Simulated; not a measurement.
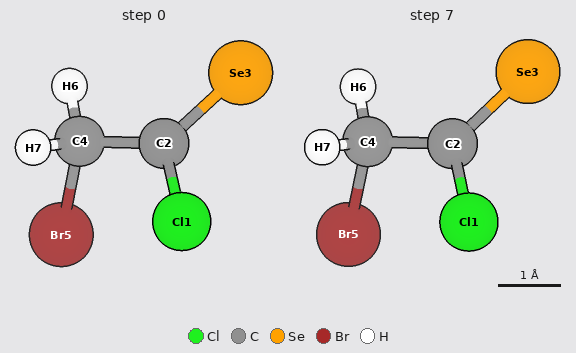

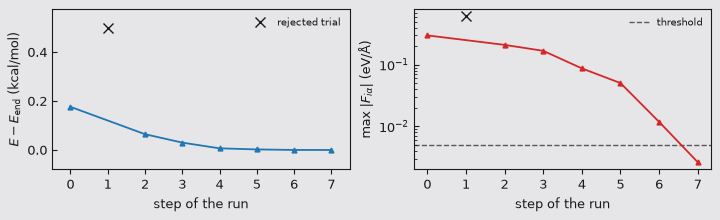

First and last geometry of a relaxation of C$_{2}$H$_{2}$BrClSe, with the history of the run. Style: ball-and-stick. Shown at a tilt.

The start comes from GFN2-xTB.

The calculation used RKS PBE0-D4/def2-TZVP.

Input file:
```yaml
crystal:
  periodic: [false, false, false]
  atoms:
    - {symbol: Cl, position_ang: [-1.386530, -1.607730, 0.320820]}
    - {symbol: C, position_ang: [0.113050, -0.821830, 0.060280]}
    - {symbol: Se, position_ang: [1.588020, -1.711780, -0.296390]}
    - {symbol: C, position_ang: [0.054380, 0.655230, 0.151140]}
    - {symbol: Br, position_ang: [-0.935300, 1.402010, -1.382040]}
    - {symbol: H, position_ang: [1.051940, 1.089620, 0.111000]}
    - {symbol: H, position_ang: [-0.485560, 0.994480, 1.035180]}
basis:
  gaussian: {orbitals: def2-TZVP}
hamiltonian: {xc: pbe0, dispersion: d4}
relax: {f_tol: 0.005, max_steps: 150}
```

Run as
```bash
dft run in.yaml --threads 2 --pin off --events-out ev --progress --plain --max-ram 22528MiB --backend cuda --devices 0, --max-vram 18GiB
```

Q: Did the run converge, and what did it change?

A: It converged. The energy falls by 0.18 kcal/mol in 6 accepted moves (7 points after the start). Largest force component: 0.3 eV/Å at the start, 0.0026 eV/Å at the end. The line search rejected the trial step at point 1 of the run, counted from 0. The largest move after the best rigid fit is that of Se3, 0.028 Å. Largest moves by element: Se 0.028 Å, Br 0.021 Å, H 0.020 Å, Cl 0.017 Å, C 0.015 Å. Some distances before and after: C4–Br5 1.972 → 1.949 Å, C2–Se3 1.759 → 1.752 Å, C2–C4 1.481 → 1.487 Å.

Time and hardware: the PBE0-D4/def2-TZVP relaxation behind this (7 atoms in its input) took 20 s on one NVIDIA H100 GPU, with 2 threads of AMD EPYC 7R13. The host and GPU were shared, so the time is rough. The program was a development build.
